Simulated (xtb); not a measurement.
**Calculation of the molecule and its ions, with input and output: C₂H₅OSi**

- system: C₂H₅OSi, multiplicity 2, SMILES C=C[SiH2][O]
- method: GFN1-xTB (xtb 6.7.1)

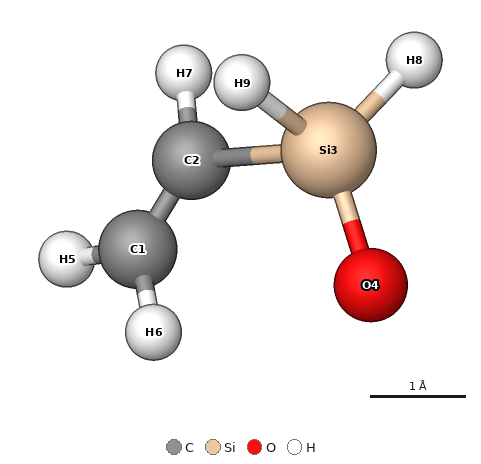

The input geometry (ball-and-stick view, seen at a tilt; atoms are numbered from 1 in the order of the input).

**Input (mol.json)**
```
{"schema_name": "qcschema_molecule", "schema_version": 2, "symbols": ["C", "C", "Si", "O", "H", "H", "H", "H", "H"], "geometry": [-0.18516859, 2.07828867, -1.43446276, 1.05717516, 0.54731571, -0.75822993, -0.31137395, -2.13897722, 1.56271469, -3.17273111, -2.17800573, 1.26121077, 0.47546265, 3.49697788, -2.75802693, -2.12841176, 2.24582234, -0.85701158, 3.00279182, 0.20457797, -1.20692083, 1.24835308, -4.27576992, 0.73893961, 0.83888911, -0.87808959, 3.77768913], "molecular_charge": 0, "molecular_multiplicity": 2}
```

Run on 1 thread of Intel Xeon (Emerald Rapids), 192 GiB of memory available, shared host.

Launch command:
```bash
xtb --vipea -- mol.json > run.log 2> xtb.err
```

**What the program printed**
```
* xtb version 6.7.1
   ID    Z sym.   atoms
    1    6 C      1, 2
    2   14 Si     3
    3    8 O      4
    4    1 H      5-9

           -------------------------------------------------
          |                Calculation Setup                |
           -------------------------------------------------

          program call               : xtb --vipea -- mol.json
          coordinate file            : mol.json
          omp threads                :                     1

           -------------------------------------------------
          |                 G F N 1 - x T B                 |
           -------------------------------------------------

      * Hamiltonian:
        H0-scaling (s, p, d)           1.850000    2.250000    2.000000
        zeta-weighting                 0.000000
      * Dispersion:
        s8                             2.400000
        a1                             0.630000
        a2                             5.000000
        s9                             0.000000
      * Repulsion:
        kExp                           1.500000
        rExp                           1.000000
      * Coulomb:
        alpha                          2.000000
        third order                    atomic
        anisotropic                    false
      * Halogen bond correction:
        rad-scale                      1.300000
        damping                        0.440000

          ...................................................
          :                      SETUP                      :
          :.................................................:
          :  # basis functions                  32          :
          :  # atomic orbitals                  31          :
          :  # shells                           19          :
          :  # electrons                        23          :
          :  # halogen bonds                     0          :
          :  max. iterations                   250          :
          :  Hamiltonian                  GFN1-xTB          :
          :  restarted?                      false          :
          :  GBSA solvation                  false          :
          :  PC potential                    false          :
          :  electronic temp.          300.0000000     K    :
          :  accuracy                    1.0000000          :
          :  -> integral cutoff          0.2500000E+02      :
          :  -> integral neglect         0.1000000E-07      :
          :  -> SCF convergence          0.1000000E-05 Eh   :
          :  -> wf. convergence          0.2000000E-04 e    :
          :  Broyden damping             0.4000000          :
          :  net charge                          0          :
          :  unpaired electrons                  0          :
          ...................................................

 iter      E             dE          RMSdq      gap      omega  full diag
   1    -13.6295218 -0.136295E+02  0.804E+00    5.74       0.0  T
   2    -13.6727320 -0.432102E-01  0.471E+00    5.63       1.0  T
   3    -13.6696780  0.305397E-02  0.957E-01    5.43       1.0  T
   4    -13.6737550 -0.407701E-02  0.340E-01    5.53       1.0  T
   5    -13.6750932 -0.133818E-02  0.570E-02    5.55       1.0  T
   6    -13.6751162 -0.230168E-04  0.259E-02    5.54       1.3  T
   7    -13.6751202 -0.391306E-05  0.609E-03    5.54       5.5  T
   8    -13.6751202 -0.656048E-07  0.180E-03    5.54      18.5  T
   9    -13.6751202 -0.254758E-07  0.225E-04    5.54     148.3  T
  10    -13.6751202  0.712319E-11  0.141E-04    5.54     237.1  T
  11    -13.6751202 -0.128725E-09  0.337E-05    5.54     989.7  T

   *** convergence criteria satisfied after 11 iterations ***

         #    Occupation            Energy/Eh            Energy/eV
      -------------------------------------------------------------
         1        2.0000           -0.7025666             -19.1178
       ...           ...                  ...                  ...
         6        2.0000           -0.5321671             -14.4810
         7        2.0000           -0.5274100             -14.3516
         8        2.0000           -0.4934927             -13.4286
         9        2.0000           -0.4862787             -13.2323
        10        2.0000           -0.4698160             -12.7843
        11        2.0000           -0.4451133             -12.1121
        12        1.0000           -0.4204784             -11.4418 (HOMO)
        13                         -0.2168965              -5.9021 (LUMO)
        14                         -0.1655654              -4.5053
        15                         -0.1474088              -4.0112
        16                         -0.1308007              -3.5593
        17                         -0.0959330              -2.6105
       ...                                ...                  ...
        31                          1.7583129              47.8461
      -------------------------------------------------------------
                  HL-Gap            0.2035819 Eh            5.5397 eV
             Fermi-level           -0.3757417 Eh          -10.2245 eV

 SCC (total)                   0 d,  0 h,  0 min,  0.006 sec
 SCC setup                      ...        0 min,  0.000 sec (  1.197%)
 Dispersion                     ...        0 min,  0.000 sec (  0.557%)
 classical contributions        ...        0 min,  0.000 sec (  0.244%)
 integral evaluation            ...        0 min,  0.002 sec ( 24.109%)
 iterations                     ...        0 min,  0.002 sec ( 30.068%)
 molecular gradient             ...        0 min,  0.003 sec ( 41.972%)
 printout                       ...        0 min,  0.000 sec (  1.735%)

         :::::::::::::::::::::::::::::::::::::::::::::::::::::
         ::                     SUMMARY                     ::
         :::::::::::::::::::::::::::::::::::::::::::::::::::::
         :: total energy             -13.366159427091 Eh    ::
         :: gradient norm              0.678880819820 Eh/a0 ::
         :: HOMO-LUMO gap              5.539745562079 eV    ::
         ::.................................................::
         :: SCC energy               -13.675120242379 Eh    ::
         :: -> electrostatic           0.058888767334 Eh    ::
         :: repulsion energy           0.311664869666 Eh    ::
         :: dispersion energy         -0.002704054378 Eh    ::
         :: halogen bond corr.         0.000000000000 Eh    ::
         :: add. restraining           0.000000000000 Eh    ::
         :: total charge               0.000000000000 e     ::
         :::::::::::::::::::::::::::::::::::::::::::::::::::::

           -------------------------------------------------
          |        vertical delta SCC IP calculation        |
           -------------------------------------------------

 iter      E             dE          RMSdq      gap      omega  full diag
   1    -13.1152541 -0.131153E+02  0.150E+00    0.67       0.0  T
   2    -13.0416325  0.736216E-01  0.262E+00    0.13       1.0  T
   3    -13.1277623 -0.861299E-01  0.947E-01    0.51       1.0  T
   4    -13.1378532 -0.100908E-01  0.574E-01    0.20       1.0  T
   5    -13.0216118  0.116241E+00  0.246E+00    0.04       1.0  T
   6    -13.1365465 -0.114935E+00  0.408E-01    0.11       1.0  T
   7    -13.1386022 -0.205570E-02  0.168E-01    0.14       1.0  T
   8    -13.1385725  0.297352E-04  0.140E-01    0.15       1.0  T
   9    -13.1388636 -0.291104E-03  0.661E-02    0.13       1.0  T
  10    -13.1389346 -0.709945E-04  0.222E-02    0.13       1.5  T
  11    -13.1389410 -0.638651E-05  0.119E-02    0.14       2.8  T
  12    -13.1389433 -0.229382E-05  0.492E-03    0.13       6.8  T
  13    -13.1389437 -0.437241E-06  0.119E-03    0.13      28.0  T
  14    -13.1389437 -0.267597E-07  0.220E-04    0.13     151.4  T
  15    -13.1389437 -0.836252E-09  0.796E-05    0.13     418.8  T
  16    -13.1389437 -0.123050E-09  0.319E-06    0.13   10452.1  T
     SCC iter.                  ...        0 min,  0.002 sec
     gradient                   ...        0 min,  0.003 sec
------------------------------------------------------------------------
empirical IP shift (eV):    4.8455
delta SCC IP (eV):    9.7446
------------------------------------------------------------------------
           -------------------------------------------------
          |        vertical delta SCC EA calculation        |
           -------------------------------------------------

 iter      E             dE          RMSdq      gap      omega  full diag
   1    -13.9221001 -0.139221E+02  0.277E+00    5.28       0.0  T
   2    -13.9726864 -0.505864E-01  0.166E+00    5.62       1.0  T
   3    -13.9786931 -0.600665E-02  0.123E+00    5.77       1.0  T
   4    -13.9794378 -0.744677E-03  0.696E-01    5.85       1.0  T
   5    -13.9798548 -0.417046E-03  0.216E-01    5.88       1.0  T
   6    -13.9799606 -0.105823E-03  0.354E-02    5.86       1.0  T
   7    -13.9799643 -0.369070E-05  0.687E-03    5.87       4.9  T
   8    -13.9799646 -0.242197E-06  0.653E-04    5.87      51.0  T
   9    -13.9799646  0.529360E-09  0.731E-04    5.87      45.6  T
  10    -13.9799646 -0.261516E-08  0.238E-05    5.87    1398.7  T
  11    -13.9799646  0.550671E-13  0.154E-05    5.87    2161.2  T
     SCC iter.                  ...        0 min,  0.001 sec
     gradient                   ...        0 min,  0.003 sec
------------------------------------------------------------------------
empirical EA shift (eV):    4.8455
delta SCC EA (eV):    3.4497
------------------------------------------------------------------------
           -------------------------------------------------
          |                Property Printout                |
           -------------------------------------------------

    * Orbital Energies and Occupations

         #    Occupation            Energy/Eh            Energy/eV
      -------------------------------------------------------------
         1        2.0000           -0.4923965             -13.3988
         2        2.0000           -0.4565531             -12.4234
         3        2.0000           -0.3962914             -10.7836
         4        2.0000           -0.3757995             -10.2260
         5        2.0000           -0.3488628              -9.4930
         6        2.0000           -0.3016877              -8.2093
         7        2.0000           -0.2970615              -8.0835
         8        2.0000           -0.2819033              -7.6710
         9        2.0000           -0.2742576              -7.4629
        10        2.0000           -0.2668495              -7.2613
        11        2.0000           -0.2430391              -6.6134
        12        2.0000           -0.1906494              -5.1878 (HOMO)
        13                          0.0249551               0.6791 (LUMO)
        14                          0.0457562               1.2451
        15                          0.0691780               1.8824
        16                          0.0892975               2.4299
        17                          0.1207366               3.2854
        18                          0.1340550               3.6478
        19                          0.1419453               3.8625
        20                          0.1635509               4.4504
        21                          0.2039199               5.5489
        22                          0.2912928               7.9265
        23                          0.3511320               9.5548
       ...                                ...                  ...
        31                          2.0062290              54.5923
      -------------------------------------------------------------
                  HL-Gap            0.2156045 Eh            5.8669 eV
             Fermi-level           -0.0828472 Eh           -2.2544 eV

  Mulliken/CM5 charges         n(s)   n(p)   n(d)
     1C    -0.04540 -0.14455   1.004  3.042  0.000
     2C    -0.13499 -0.17386   1.050  3.085  0.000
     3Si    0.11979 -0.07962   1.058  1.942  0.880
     4O    -0.58225 -0.59399   1.686  4.896  0.000
     5H    -0.06281 -0.00779   1.063  0.000  0.000
     6H    -0.00115  0.05998   1.001  0.000  0.000
     7H    -0.03627  0.02443   1.036  0.000  0.000
     8H    -0.12584 -0.03863   1.126  0.000  0.000
     9H    -0.13109 -0.04597   1.131  0.000  0.000

Wiberg/Mayer (AO) data.
largest (>0.10) Wiberg bond orders for each atom

 ---------------------------------------------------------------------------
     #   Z sym  total        # sym  WBO       # sym  WBO       # sym  WBO
 ---------------------------------------------------------------------------
     1   6 C    3.995 --     2 C    2.048     6 H    0.952     5 H    0.945
     2   6 C    3.916 --     1 C    2.048     7 H    0.957     3 Si   0.862
     3  14 Si   4.981 --     4 O    2.134     8 H    0.942     9 H    0.941
                             2 C    0.862
     4   8 O    2.196 --     3 Si   2.134
     5   1 H    1.015 --     1 C    0.945
     6   1 H    1.024 --     1 C    0.952
     7   1 H    1.014 --     2 C    0.957
     8   1 H    0.985 --     3 Si   0.942
     9   1 H    0.984 --     3 Si   0.941
 ---------------------------------------------------------------------------

Topologies differ in total number of bonds
Writing topology from bond orders to xtbtopo.mol

 dipole moment from electron density (au)
     X       Y       Z
   1.7884   1.3843  -0.8550  total (Debye):    6.145

           -------------------------------------------------
          | TOTAL ENERGY              -13.671003744697 Eh   |
          | GRADIENT NORM               0.756671124976 Eh/α |
          | HOMO-LUMO GAP               5.866897936565 eV   |
           -------------------------------------------------

------------------------------------------------------------------------
------------------------------------------------------------------------
 total:
 *  cpu-time:     0 d,  0 h,  0 min,  0.023 sec
 * ratio c/w:     1.000 speedup
 SCF:
 *  cpu-time:     0 d,  0 h,  0 min,  0.018 sec
 * ratio c/w:     1.000 speedup
```

**Standard error**
```
normal termination of xtb
```

**Summary**

```tsv
quantity	value
outcome	converged
electrons treated	23
total energy	−13.366159 hartree
dispersion energy	−0.002704 hartree
basis functions	32
peak memory	0.068 GiB
```
